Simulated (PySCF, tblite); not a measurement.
# C11H7N3: excited states, part 2 of 2

tblite 0.8.0 and PySCF 2.14.0. Atoms count from 0. The steps go on from the part before.

## Step 7: Excited states: TDA CAM-B3LYP/pcseg-1

The job: settings as JSON, then the geometry in Å.

```
{"job": {"kind": "states", "xc": "CAM-B3LYP", "basis": "pcseg-1", "tda": true, "soc": true, "nstates": 8, "ntriplets": 5, "nquad": 4}, "charge": 0, "multiplicity": 1}
C     -3.166377     1.243499    -0.017416
C     -3.408951    -0.123853     0.252164
C     -2.382018    -1.011444     0.346878
C     -1.045453    -0.570237     0.174775
N     -0.046951    -1.443210     0.268748
C      1.186506    -0.975145     0.099557
C      2.313455    -1.839288     0.183523
N      3.534132    -1.431397     0.027748
C      3.762402    -0.124915    -0.227491
C      2.782228     0.817002    -0.336212
C      1.435528     0.410434    -0.172271
N      0.435984     1.286195    -0.267307
C     -0.798131     0.821792    -0.099118
C     -1.899835     1.710164    -0.189541
H     -4.006649     1.918638    -0.085516
H     -4.427897    -0.456830     0.382693
H     -2.542454    -2.058413     0.551459
H      2.158494    -2.890437     0.387081
H      4.806712     0.131609    -0.343217
H      2.993540     1.854058    -0.541014
H     -1.693187     2.748718    -0.395992
```

Level: TDA CAM-B3LYP/pcseg-1 excited states, vertical, gas phase, spin-orbit mean-field couplings.

Log:

```text
coarse grid: 19472 points
cycle   1  E = -587.0360499863  dE =  3.621e+00  |g| = 4.796e-01  |ddm| = 5.846e+00
cycle   2  E = -587.0442054617  dE = -8.155e-03  |g| = 5.161e-01  |ddm| = 1.461e+00
cycle   3  E = -587.0993362812  dE = -5.513e-02  |g| = 8.039e-02  |ddm| = 6.350e-01
cycle   4  E = -587.1005249038  dE = -1.189e-03  |g| = 5.011e-02  |ddm| = 1.389e-01
cycle   5  E = -587.1011028605  dE = -5.780e-04  |g| = 1.267e-02  |ddm| = 6.686e-02
cycle   6  E = -587.1011388414  dE = -3.598e-05  |g| = 5.322e-03  |ddm| = 1.974e-02
cycle   7  E = -587.1011462448  dE = -7.403e-06  |g| = 1.248e-03  |ddm| = 6.988e-03
final grid: 193872 points
cycle   8  E = -587.2145866945  dE = -4.352e-05  |g| = 3.753e-03  |ddm| = 4.148e-02
cycle   9  E = -587.2145879068  dE = -1.212e-06  |g| = 3.366e-03  |ddm| = 9.650e-03
cycle  10  E = -587.2145904168  dE = -2.510e-06  |g| = 9.626e-04  |ddm| = 4.239e-03
cycle  11  E = -587.2145906343  dE = -2.176e-07  |g| = 2.199e-04  |ddm| = 1.357e-03
cycle  12  E = -587.2145906490  dE = -1.462e-08  |g| = 1.195e-04  |ddm| = 4.096e-04
cycle  13  E = -587.2145906525  dE = -3.579e-09  |g| = 2.165e-05  |ddm| = 1.537e-04
cycle  14  E = -587.2145906529  dE = -3.861e-10  |g| = 1.362e-05  |ddm| = 6.126e-05
converged SCF energy = -587.2145906529

Singlet excitations
state   eV       nm        f     d(h-e)  d(exc)  Lambda  PR(NTO)  |dmu|/D   mu/D   main configurations
  1   3.3104   374.5   0.00156   0.272   3.177   0.543   1.036    0.731    2.236   H-1->L 0.88
  2   3.8504   322.0   0.10589   0.420   3.956   0.838   1.149    1.133    4.080   H->L 0.91
  3   4.0674   304.8   0.00308   2.014   3.672   0.493   1.071    5.447    2.543   H-3->L 0.81
  4   4.2771   289.9   0.10192   0.323   3.626   0.698   1.759    0.813    3.759   H-2->L 0.68, H->L+1 0.28
  5   4.8698   254.6   0.00594   0.666   3.903   0.717   1.079                     H-4->L 0.90
  6   5.1559   240.5   0.00021   0.213   3.010   0.469   1.447                     H-5->L 0.78, H-1->L+1 0.15
  7   5.1658   240.0   0.00023   0.131   3.239   0.415   1.414                     H-1->L+1 0.76, H-5->L 0.15
  8   5.7678   215.0   0.00198   1.610   3.441   0.417   1.090                     H-3->L+1 0.83

Triplet excitations (Tamm-Dancoff)
state   eV     d(h-e)  d(exc)  Lambda  PR(NTO)   main configurations
  1   2.3228   0.174   3.483   0.841   1.173   H->L 0.91
  2   2.7828   0.174   2.990   0.538   1.064   H-1->L 0.80, H-3->L 0.11
  3   3.3182   0.129   3.375   0.729   1.219   H-2->L 0.86
  4   3.6028   0.210   3.122   0.731   1.605   H-4->L 0.67, H->L+2 0.17, H-2->L 0.09
  5   3.6151   1.820   3.419   0.486   1.102   H-3->L 0.68, H-1->L 0.09
S1 - T1 = 0.9876 eV

Spin-orbit couplings |<S|Hso|T>| (cm-1)
             T1       T2       T3       T4       T5
S0        0.010    3.498    0.018    0.248   16.884
S1       11.051    0.354    2.261    3.782    5.606
S2        0.013    9.371    0.003    0.038    3.145
S3        4.276    5.853    1.660    5.840    0.258
S4        0.046    3.299    0.003    0.049    3.272
S5        0.016    2.362    0.003    0.055    3.645
S6        0.594    0.616    1.342    2.683    0.679
S7        0.415    1.212    0.348    0.482    0.856
S8        0.493    0.599    0.186    0.706    0.428
T1 sublevels (cm-1): 0.000 0.000 0.020   radiative rates (1/s): 0.000577 0.00321 0.607
```

Run time: 2.4 min. Hardware: 2 threads of Arm Neoverse N1, shared host; peak memory 1.3 GiB.

In short:

```
  quantity    value
S1 less T1  0.99 eV
```

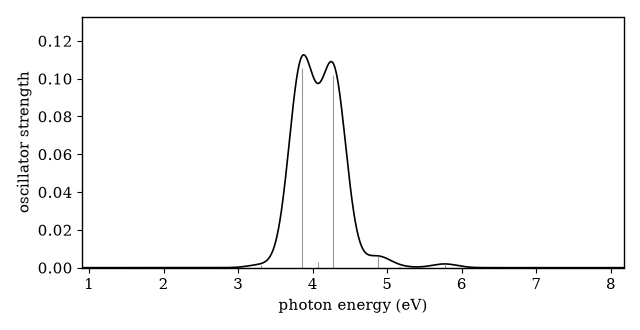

Absorption lines of the singlets. Lines are broadened to a width of 0.40 eV (Gaussian).

## Step 8: Excited states: TDA B97-2/def2-SVP

The job, as its differences from that of step 7:

```diff
@@ -1,2 +1,2 @@
-{"job": {"kind": "states", "xc": "CAM-B3LYP", "basis": "pcseg-1", "tda": true, "soc": true, "nstates": 8, "ntriplets": 5, "nquad": 4}, "charge": 0, "multiplicity": 1}
+{"job": {"kind": "states", "xc": "B97-2", "basis": "def2-SVP", "tda": true, "soc": true, "nstates": 2, "ntriplets": 5, "nquad": 4}, "charge": 0, "multiplicity": 1}
 C     -3.166377     1.243499    -0.017416
```

With the program's defaults for keys left out, this is: TDA B97-2/def2-SVP excited states, vertical, gas phase, spin-orbit mean-field couplings.

Log:

```text
coarse grid: 19472 points
cycle   1  E = -586.9036390879  dE =  2.872e+00  |g| = 4.473e-01  |ddm| = 6.188e+00
cycle   2  E = -586.8655838037  dE =  3.806e-02  |g| = 6.178e-01  |ddm| = 1.454e+00
cycle   3  E = -586.9509714710  dE = -8.539e-02  |g| = 1.272e-01  |ddm| = 8.094e-01
cycle   4  E = -586.9542589926  dE = -3.288e-03  |g| = 6.692e-02  |ddm| = 2.316e-01
cycle   5  E = -586.9552886847  dE = -1.030e-03  |g| = 2.354e-02  |ddm| = 9.814e-02
cycle   6  E = -586.9554132935  dE = -1.246e-04  |g| = 8.193e-03  |ddm| = 3.834e-02
cycle   7  E = -586.9554289532  dE = -1.566e-05  |g| = 2.833e-03  |ddm| = 1.253e-02
cycle   8  E = -586.9554309477  dE = -1.995e-06  |g| = 6.687e-04  |ddm| = 4.094e-03
final grid: 193872 points
cycle   9  E = -587.0102209285  dE = -5.784e-05  |g| = 2.441e-03  |ddm| = 6.470e-02
cycle  10  E = -587.0102188562  dE =  2.072e-06  |g| = 3.716e-03  |ddm| = 7.603e-03
cycle  11  E = -587.0102224375  dE = -3.581e-06  |g| = 7.264e-04  |ddm| = 5.201e-03
cycle  12  E = -587.0102225412  dE = -1.037e-07  |g| = 3.865e-04  |ddm| = 1.234e-03
cycle  13  E = -587.0102225759  dE = -3.472e-08  |g| = 1.178e-04  |ddm| = 5.651e-04
cycle  14  E = -587.0102225788  dE = -2.948e-09  |g| = 5.500e-05  |ddm| = 2.124e-04
cycle  15  E = -587.0102225796  dE = -7.719e-10  |g| = 9.396e-06  |ddm| = 7.604e-05
converged SCF energy = -587.0102225796

Singlet excitations
state   eV       nm        f     d(h-e)  d(exc)  Lambda  PR(NTO)  |dmu|/D   mu/D   main configurations
  1   2.8488   435.2   0.00093   0.635   3.471   0.553   1.010    1.475    1.400   H-1->L 0.97
  2   3.4245   362.1   0.00180   2.378   4.107   0.504   1.017    5.544    2.760   H-2->L 0.96

Triplet excitations (Tamm-Dancoff)
state   eV     d(h-e)  d(exc)  Lambda  PR(NTO)   main configurations
  1   2.2419   0.205   3.673   0.840   1.074   H->L 0.96
  2   2.4256   0.344   3.209   0.548   1.031   H-1->L 0.89
  3   3.1084   2.360   3.937   0.501   1.056   H-2->L 0.85
  4   3.2456   0.175   3.554   0.738   1.112   H-3->L 0.92
  5   3.5223   0.233   3.380   0.721   1.272   H-4->L 0.83, H->L+2 0.09
S1 - T1 = 0.6068 eV

Spin-orbit couplings |<S|Hso|T>| (cm-1)
             T1       T2       T3       T4       T5
S0        0.013    3.647   12.017    0.022    0.028
S1       10.338    0.610    5.664    2.381    4.305
S2        4.540    5.680    0.642    1.764    5.030
T1 sublevels (cm-1): 0.000 0.001 0.058   radiative rates (1/s): 0.000501 0.00464 0.979
```

Run time: 94 s. Hardware: 2 threads of Arm Neoverse N1, shared host; peak memory 1.2 GiB.

Key values:

```
  quantity    value
S1 less T1  0.61 eV
```

## Step 9: Excited states: TDA wB97X-D/def2-SVP

The job: settings as JSON, then the geometry in Å.

```
{"job": {"kind": "states", "xc": "wB97X-D", "basis": "def2-SVP", "tda": true, "soc": true, "nstates": 8, "ntriplets": 5, "nquad": 4, "frozen_core": false, "scf": {"max_cycle": 79}}, "charge": 0, "multiplicity": 1}
C     -3.071386     1.206194    -0.016894
C     -3.377272    -0.518037     0.323047
C     -2.310557    -0.981101     0.336472
C     -1.014089    -0.553130     0.169532
N     -0.045542    -1.399914     0.260686
C      1.150911    -0.945891     0.096570
C      2.244051    -1.784109     0.178017
N      3.428108    -1.388455     0.026916
C      3.649530    -0.121168    -0.220666
C      2.698761     0.792492    -0.326126
C      1.392462     0.398121    -0.167103
N      0.422904     1.247609    -0.259288
C     -0.774187     0.797138    -0.096144
C     -1.842840     1.658859    -0.183855
H     -3.886450     1.861079    -0.082951
H     -4.295060    -0.443125     0.371212
H     -2.466180    -1.996661     0.534915
H      2.093739    -2.803724     0.375469
H      4.662511     0.127661    -0.332920
H      2.903734     1.798436    -0.524784
H     -1.642391     2.666256    -0.384112
```

Method: TDA wB97X-D/def2-SVP excited states, vertical, gas phase, spin-orbit mean-field couplings.

Log:

```text
final grid: 193872 points
cycle   1  E = -586.7099419090  dE =  5.027e+00  |g| = 5.343e-01  |ddm| = 6.707e+00
cycle   2  E = -586.7389746172  dE = -2.903e-02  |g| = 4.894e-01  |ddm| = 1.639e+00
cycle   3  E = -586.7866896571  dE = -4.772e-02  |g| = 7.370e-02  |ddm| = 6.366e-01
cycle   4  E = -586.7879430521  dE = -1.253e-03  |g| = 3.937e-02  |ddm| = 1.521e-01
cycle   5  E = -586.7883174871  dE = -3.744e-04  |g| = 9.468e-03  |ddm| = 6.977e-02
cycle   6  E = -586.7883426747  dE = -2.519e-05  |g| = 4.123e-03  |ddm| = 2.138e-02
cycle   7  E = -586.7883483305  dE = -5.656e-06  |g| = 1.234e-03  |ddm| = 8.386e-03
cycle   8  E = -586.7883494398  dE = -1.109e-06  |g| = 6.366e-04  |ddm| = 4.219e-03
cycle   9  E = -586.7883496395  dE = -1.998e-07  |g| = 1.997e-04  |ddm| = 1.579e-03
cycle  10  E = -586.7883496707  dE = -3.120e-08  |g| = 1.038e-04  |ddm| = 5.720e-04
cycle  11  E = -586.7883496776  dE = -6.875e-09  |g| = 3.873e-05  |ddm| = 2.721e-04
cycle  12  E = -586.7883496791  dE = -1.478e-09  |g| = 1.702e-05  |ddm| = 1.518e-04
cycle  13  E = -586.7883496792  dE = -1.637e-10  |g| = 5.475e-06  |ddm| = 4.751e-05
converged SCF energy = -586.7883496792

Singlet excitations
state   eV       nm        f     d(h-e)  d(exc)  Lambda  PR(NTO)  |dmu|/D   mu/D   main configurations
  1   3.4497   359.4   0.00167   0.084   3.086   0.575   1.042    0.106    2.868   H->L 0.91
  2   4.2229   293.6   0.00258   1.742   3.488   0.510   1.085    4.796    1.828   H-3->L 0.84
  3   4.6087   269.0   0.14445   0.215   3.549   0.710   1.721    0.459    3.358   H-2->L 0.69, H-1->L+1 0.26
  4   4.6922   264.2   0.00008   0.260   3.198   0.435   1.086    0.555    2.415   H->L+1 0.86, H-3->L+1 0.08
  5   4.7360   261.8   0.05571   0.703   3.759   0.807   1.249                     H-1->L 0.87
  6   5.2364   236.8   0.00057   1.888   3.694   0.487   1.094                     H-4->L 0.84
  7   5.4487   227.5   0.00002   0.036   2.948   0.492   1.280                     H-6->L 0.82
  8   5.5150   224.8   0.00271   1.413   3.501   0.448   1.291                     H-3->L+1 0.74

Triplet excitations (Tamm-Dancoff)
state   eV     d(h-e)  d(exc)  Lambda  PR(NTO)   main configurations
  1   2.9353   0.086   2.906   0.567   1.066   H->L 0.82
  2   3.1989   0.426   3.259   0.805   1.289   H-1->L 0.84
  3   3.5538   0.284   3.321   0.736   1.184   H-2->L 0.90
  4   3.8079   1.679   3.290   0.508   1.113   H-3->L 0.71
  5   4.4258   0.371   3.071   0.766   1.835   H-2->L+1 0.37, H-5->L 0.21, H-1->L+1 0.18
S1 - T1 = 0.5145 eV

Spin-orbit couplings |<S|Hso|T>| (cm-1)
             T1       T2       T3       T4       T5
S0        3.657    0.021    0.018   15.310    0.232
S1        0.337   10.702    1.637    5.072    2.314
S2        5.200    4.577    2.213    0.210    4.211
S3        1.637    0.051    0.007    2.665    0.044
S4        0.198    1.126    2.254    0.888    3.361
S5        9.523    0.004    0.010    4.227    0.038
S6        1.589    1.543    2.015    1.707    0.071
S7        0.856    2.053    2.870    0.807    2.283
S8        0.024    1.422    0.562    0.225    2.448
T1 sublevels (cm-1): 0.000 0.001 0.051   radiative rates (1/s): 0.141 11.1 5.97
```

It took 2.9 min on 2 threads of Arm Neoverse N1, shared host; peak memory 1.4 GiB.

The run ended normally, but its values are not to be used for the molecule: one atom of the first bond was moved so that the bond is 1.3 times as long; all coordinates were scaled by 0.97.

## Step 10: What came out

This closing draws on all 2 parts.

| quantity | value |
| --- | --- |
| strongest single infrared mode (GFN2-xTB) | 1591 cm⁻¹, 84 km/mol |
| zero-point energy (GFN2-xTB) | 95.5 kcal/mol |
| S1 less T1 (step 4, TDA CAM-B3LYP/def2-SVP) | 0.94 eV |
| S1 less T1 (step 5, TDA HF/def2-SVP in dichloromethane) | 2.24 eV |
| S1 less T1 (step 6, TDA CAM-B3LYP/6-31G) | 0.83 eV |
| S1 less T1 (step 7, TDA CAM-B3LYP/pcseg-1) | 0.99 eV |
| S1 less T1 (step 8, TDA B97-2/def2-SVP) | 0.61 eV |
| runs | 0 failed, 1 ended on unsound input |

In words: All 57 modes are real, so the xTB geometry is a minimum. The strongest single mode, at 1591 cm⁻¹, is spread over several atoms, C6, C9, N7, C8 among them. Unscaled tight-binding wavenumbers are off by several per cent, some by more. Its intensities can rank the bands wrongly. In step 4, the number of triplets below S1 is 2, and the largest singlet-triplet spin-orbit coupling is S0–T4, 16.32 cm⁻¹. In step 5, the number of triplets below S1 is 4, and the largest singlet-triplet spin-orbit coupling is S2–T1, 10.02 cm⁻¹. In step 6, the number of triplets below S1 is 2, and the largest singlet-triplet spin-orbit coupling is S0–T3, 16.63 cm⁻¹. In step 7, the number of triplets below S1 is 2, and the largest singlet-triplet spin-orbit coupling is S0–T5, 16.88 cm⁻¹. In step 8, the number of triplets below S1 is 2, and the largest singlet-triplet spin-orbit coupling is S0–T3, 12.02 cm⁻¹.
